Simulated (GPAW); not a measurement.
**Au/1 ML Co on Au(001), 2 substrate layers: one coupling from two orders, and a test**

Aim: get Heisenberg couplings of Au/1 ML Co on Au(001), 2 substrate layers from the energies of collinear orders, with pencil and paper, and test them on an order left out of the fit.

Program: GPAW 26.7.0. Level of theory: revPBE; plane waves with GPAW's PAW setups, scalar-relativistic. Results are calculated unless marked as measured.

### 1. The starting structure

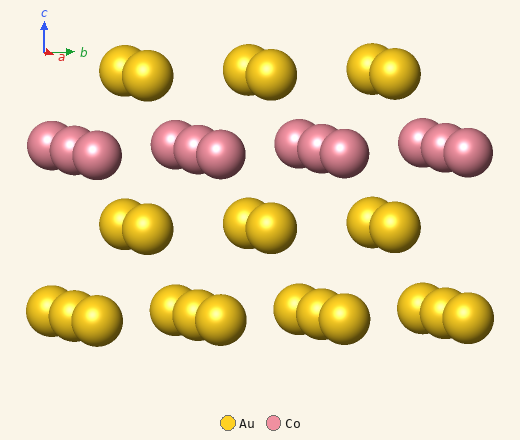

The cell as given, from the side, with the c axis up (gold yellow, cobalt pink). 2×3×1 cells are drawn. Some periodic images of atoms are drawn too.

The cell holds 4 atoms: 3 Au and 1 Co. Cell: a = 2.878 Å, b = 2.878 Å, c = 19.550 Å, α = 90.0°, β = 90.0°, γ = 90.0°. pseudomorphic film on the substrate's lattice, hard-sphere layer spacings, unrelaxed, 14 A of vacuum. Vacuum lies along c.

### 2. The parallel order

All energies count from this run.

order1.py reads:

```python
import json
import numpy as np
from ase import Atoms
from ase.parallel import paropen, parprint
from gpaw import GPAW

atoms = Atoms(['Au', 'Au', 'Co', 'Au'],
    cell=[[2.877925, 0.0, 0.0],
         [0.0, 2.877925, 0.0],
         [0.0, 0.0, 19.550277]],
    scaled_positions=[[0.0, 0.0, 0.358051],
         [0.5, 0.5, 0.462142],
         [0.0, 0.0, 0.552045],
         [0.5, 0.5, 0.641949]],
    pbc=True,
    magmoms=[0.0, 0.0, 2.0, 0.0])
atoms.calc = GPAW(mode={'name': 'pw', 'ecut': 550},
    xc='revPBE',
    kpts={'size': (10, 10, 1), 'gamma': True},
    occupations={'name': 'fermi-dirac', 'width': 0.1},
    convergence={'density': 1e-05, 'energy': 1e-05},
    maxiter=200,
    symmetry={'tolerance': 1e-4},
    txt='order1.txt')
e = atoms.get_potential_energy(force_consistent=True)
res = {'free_energy': e, 'energy_sigma0': atoms.get_potential_energy(), 'fermi_energy': atoms.calc.get_fermi_level()}
res['moments'] = atoms.get_magnetic_moments().tolist()
res['total'] = atoms.get_magnetic_moment()
parprint('site moments (muB):', np.round(res['moments'], 3))
parprint(f"total moment: {res['total']:.3f} muB")
parprint(f'free energy: {e:.6f} eV')
atoms.calc.write('order1.gpw')
with paropen('results.json', 'w') as f:
    json.dump(res, f)
```

The run is started by

```sh
$ OMP_NUM_THREADS=1 mpirun -n 2 gpaw python order1.py > order1.log
```

What it wrote:

```text
site moments (muB): [-0.008  0.038  1.876  0.038]
total moment: 1.953 muB
free energy: -14.731726 eV

--- order1.txt ---
Input parameters:
  mode=PW(ecut=550),
  convergence={'density': 1e-05, 'energy': 1e-05},
  kpts=MonkhorstPack(size=(10, 10, 1), gamma=True),
  maxiter=200,
  occupations=Occupations(name='fermi-dirac', width=0.1),
  symmetry=Symmetry(tolerance=0.0001),
  xc=XC(name='revPBE')

[...]
|         17 |        -1.446 |     1.000 |        -0.995 |     1.000 |
[...]
|         26 |         5.824 |     0.000 |         5.852 |     0.000 |
|         27 |         7.409 |     0.000 |         7.425 |     0.000 |
|         28 |         8.730 |     0.000 |         8.765 |     0.000 |
|        ... |               |           |               |           |
|         30 |        11.890 |     0.000 |        12.031 |     0.000 |

No gap
No difference between direct/indirect transitions

[key lines of the parts left out:]
Free energy:     -14.731726
Converged in 21 steps
dipole moment: (-17.494699, -17.494699, 0.017457)  # |e|*Ang
Fermi level: 1.022
```

The job ended after 89 s (2 MPI ranks of Arm Neoverse V1, shared host; peak memory 0.57 GiB).

Spin moment in the augmentation sphere by atom:

| atom | spin moment in the augmentation sphere (μB) |
| --- | --- |
| Au1 | -0.01 |
| Au2 | 0.04 |
| Co3 | 1.88 |
| Au4 | 0.04 |

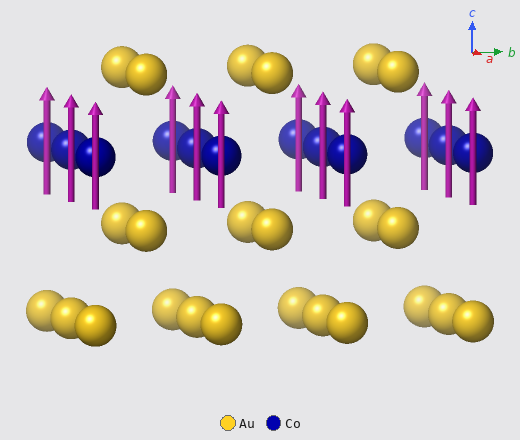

Spin moment in the augmentation sphere as arrows, the longest 1.88 μB. Up and down stand for the sign. Arrows give size and sign along the axis of quantisation, drawn up and down the page. 2×3×1 cells are drawn. Some periodic images of atoms are drawn too.

This step gave:

```
magnetization : 1.953 μB
final state   : ferromagnetic
```

After 21 cycles the largest moment stands at 1.88 μB.

### 3. The orders used for the fit

The other orders were run with the same settings, on meshes that hold the same points. Free energies (smearing 0.1 eV, its entropy term included) are divided by the number of Co atoms; q is in fractions of the reciprocal vectors of the first run's cell.

| order | atoms | mesh | free energy (eV) | eV per Co | largest moment (μB) |
| --- | --- | --- | --- | --- | --- |
| F + | 4 | 10×10×1 | -14.7317 | -14.7317 | 1.88 |
| AF q=(1/2,1/2,0) +- | 8 | 5×10×1 | -29.0706 | -14.5353 | 1.81 |

### 4. Counting neighbours

With E = −Σ J e_i·e_j over ordered pairs of unit vectors, turning a neighbour from parallel to opposed costs 2J a Co atom. So an order lies 2 Σ n J over the parallel one, n being the opposed neighbours in each shell.

| shell | distance (Å) | neighbours | opposed in AF q=(1/2,1/2,0) +- | opposed in AF q=(0,1/2,0) +- |
| --- | --- | --- | --- | --- |
| J1 | 2.88 | 4 | 4 | 2 |
| J2 | 4.07 | 4 | 0 | 4 |

Only J1 is kept.

### 5. Solving

```
2 × 4 × J1 = +196.41 meV    (AF q=(1/2,1/2,0) +-)
J1 = +24.55 meV
```

### 6. The test

The couplings now give the orders that were left out:

```
2 × 2 × (+24.55) = +98.20 meV    (AF q=(0,1/2,0) +-)
```

The runs themselves:

| order | atoms | mesh | free energy (eV) | eV per Co | largest moment (μB) | over the parallel order (meV) | foretold (meV) |
| --- | --- | --- | --- | --- | --- | --- | --- |
| AF q=(0,1/2,0) +- | 8 | 10×5×1 | -29.3310 | -14.6655 | 1.86 | +66.24 | +98.20 |

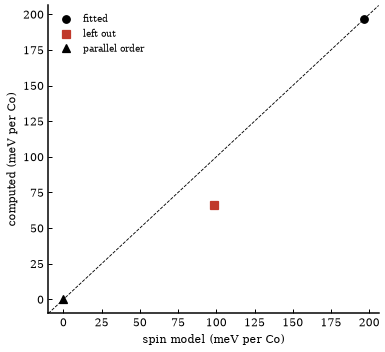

Computed energies of the orders against the model; the dashed line marks agreement.

### 7. One more shell

The miss asks for the next shell, which takes one more order into the fit and leaves none for a test.

```
2 × 4 × J1 = +196.41 meV    (AF q=(1/2,1/2,0) +-)
2 × 2 × J1 + 2 × 4 × J2 = +66.24 meV    (AF q=(0,1/2,0) +-)
J1 = +24.55 meV
J2 = -4.00 meV
```

### 8. What came out

```yaml
j1_co_co_at_2p88_a: 24.6 meV
largest_miss_on_the_orders_left_out: 32 meV
j1_with_2_shells: 24.6 meV
j2_with_2_shells: -4 meV
```

What this shows: The model misses the order left out by 32 meV, 16 % of the span of the orders, so it fails: these couplings alone don't describe the crystal. With the next shell added the couplings are J1 = +24.55 and J2 = -4.00 meV, untested. The first dropped shell that the test feels is J2 at 4.07 Å. The site moments spread by 3.7 % over the orders. In a metal couplings reach far, and the mesh was not tested. The couplings are effective ones: further shells with opposed neighbours are folded into them or show in the miss. No mean-field temperature is given: it needs a model that holds, an unfrustrated order and couplings in all three dimensions.

[Logs and program files are shortened in this print: banners, set-up blocks, solver, clock and traceback lines can be left out without a mark of their own.]

[Logs are printed without paths, hosts, clocks, repeated set-up lines and the standing remarks that a program may print on its own settings, such as how far it seeks lower states.]

[Hosts, paths, dates, database ids (printed as entryN), source tags and the programs' standing remarks are cut or masked in the printed files.]

[Where a cell is said to come from a database of computed structures, the database is the Materials Project.]
